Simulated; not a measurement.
# Band gap in an electric field: 1T-SnS₂ three layers, AA

Runs of 1T-SnS₂ three layers, AA, by PBE; each point is a run of its own. Spin–orbit coupling is left out.

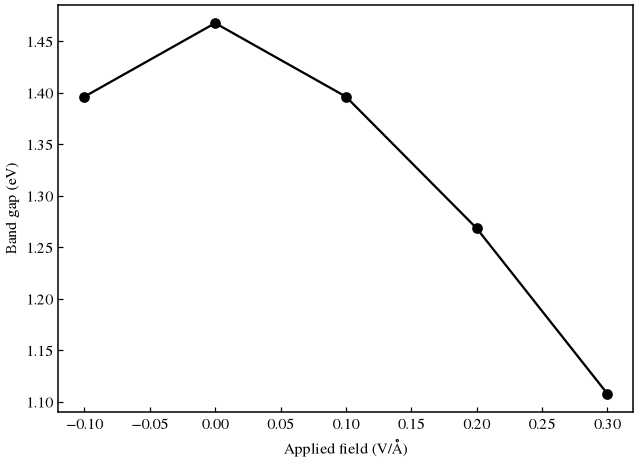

Without a field the gap is 1.47 eV; at 0.3 V/Å it is 1.11 eV.

Values given without a source come from calculations.

Measured cost of this study's runs, whether or not they are used above (PBE-D3(BJ), SnS2, 9 atoms, k-mesh 18×18×1, cutoff 420 eV), all on 4 threads of Arm Neoverse V2, shared host:

| run | runs | wall time |
| --- | --- | --- |
| SCF, bands and DOS | 1 | 42 s |
| SCF and bands | 4 | 39 to 44 s each |
